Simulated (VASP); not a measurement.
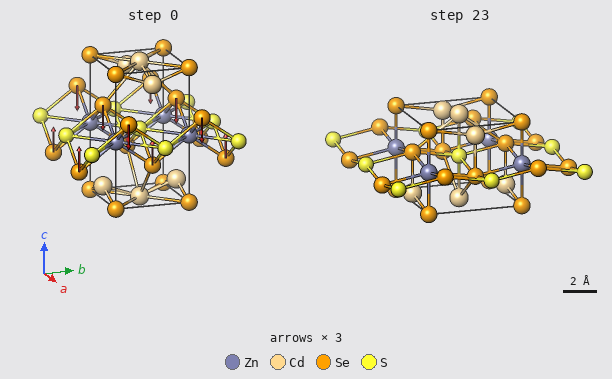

The structure of a crystal of ZnCd₃Se₃S (a generated structure, set up in P-4m2) before (left) and after (right) a relaxation, at one scale. The red arrows give the displacements (the part carried along by the change of the cell is left out), 3 times their true length.

The picture is a ball-and-stick view of the cell of the calculation, seen slightly off an axis.

The run lets cell and atoms move.

Level of theory: Kohn-Sham DFT of a periodic cell, PBE, VASP PAW PBE potentials, recommended (VASP 6.6.1).

Input
```
PREC     = Normal         # precision mode
ENCUT    = 520            # plane-wave cutoff, eV
EDIFF    = 1E-4           # SCF threshold, eV
ISMEAR   = 0              # smearing method
SIGMA    = 0.15           # smearing width, eV
LREAL    = False          # projectors in reciprocal space
LASPH    = True           # aspherical terms in the spheres
NELM     = 60             # most SCF steps
ALGO     = Fast           # electronic algorithm
ISIF     = 3              # what is computed and relaxed
LWAVE    = False          # write WAVECAR
LCHARG   = False          # write CHGCAR
GGA      = PE             # functional
IBRION   = 2              # ionic algorithm
NSW      = 24             # ionic steps
EDIFFG   = -0.08          # ionic threshold
```

Launched with:
```bash
cat potpaw_PBE.64/Zn/POTCAR potpaw_PBE.64/Cd/POTCAR potpaw_PBE.64/Se/POTCAR potpaw_PBE.64/S/POTCAR > POTCAR
mpirun -np 1 vasp_std > vasp.out
```

Summarise the run.

The relaxation stopped without meeting its thresholds, so the last structure isn't shown to be converged. The largest moves relative to the cell, 0.55 Å, are those of Se atoms. Largest moves by element: Se 0.55 Å, Cd 0.03 Å. Zn and S stay in place. The volume changes by +0.4 %, with a = b 4.747 → 6.031 Å (+27.0 %), c 8.542 → 5.312 Å (−37.8 %). Near-neighbour distances that change, for instance: Cd–Se 5.114 → 2.600 Å, Se–Zn 4.271 → 2.656 Å, Cd–S 4.271 → 2.656 Å, Cd–Se 3.357 → 4.265 Å. New near contacts form: Cd–Se (5.11 → 2.60 Å), Se–Zn (4.27 → 2.66 Å). Among the angles between lasting bonds that change: Se–Cd–Se 140.3° → 158.8°, Cd–Se–Cd 140.3° → 158.8°, Cd–Se–Cd 96.6° → 91.9°. The space group stays P-4m2 (No. 115). After 23 geometry steps the energy has fallen by 623 meV per atom. Largest force component: 2.6 eV/Å at the start, 0.64 eV/Å at the end. The pressure goes from 7.79 to −1.18 GPa. It ran on 1 thread of Intel(R) Xeon(R) Platinum 8488C (Sapphire Rapids), with other jobs on the host.

Cost: the PBE cell relaxation behind this (8 atoms in its input) lasted 5.4 min of wall time on one MPI rank of Intel Xeon Platinum 8488C (Sapphire Rapids). The machine was shared with other jobs.
